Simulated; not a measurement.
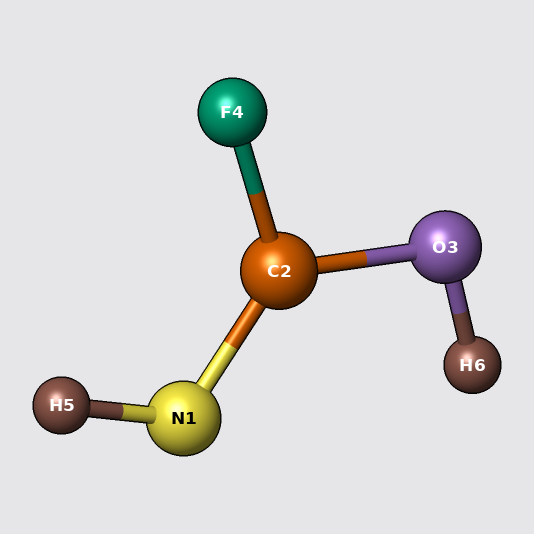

Numbered structure. Computed geometry: PBE-D4/def2-SVP optimisation. No frequency run is at hand to confirm it as a minimum.

Which atoms are bonded, and how long are the bonds?

| bond | length (Å) | order |
| --- | --- | --- |
| N1–C2 | 1.266 | double |
| N1–H5 | 1.028 | single |
| C2–O3 | 1.337 | single |
| C2–F4 | 1.343 | single |
| O3–H6 | 0.978 | single |

Timing: a run of the calculation behind this (6 atoms in its input) took 5.5 s of wall time on 2 threads of Arm Neoverse V2. The host was shared with other jobs. The program was a development build.
